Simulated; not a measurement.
# 1T-SnSe₂ 3 layers: electron bands

1T-SnSe₂ 3 layers, a = 3.835 Å in the plane. The bands below were taken from a PBE calculation by the program (a plane-wave cutoff of 420 eV and 12 × 12 × 1 k-points). Zero is the top of the valence band.

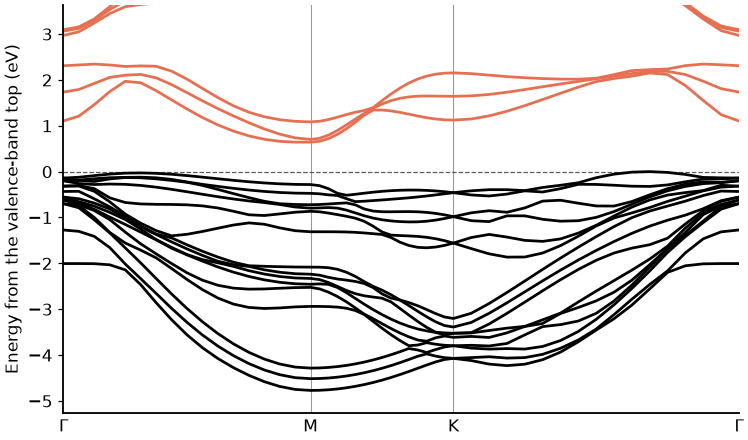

**Where on the path is the highest filled state?** Between Γ and K (about 31 % of the way from Γ).

**Where is the bottom of the conduction band?** At M.

**Is the gap on this path direct, and how large is it?** Indirect, 0.64 eV; the smallest vertical gap is 0.92 eV.

Spin–orbit coupling is left out.

Measured cost: 73 s on 4 threads of Intel Xeon at 2.50GHz (Skylake/Cascade Lake), shared host (SCF, bands and DOS, PBE-D3(BJ), SnSe2, 9 atoms, k-mesh 12×12×1, cutoff 420 eV).
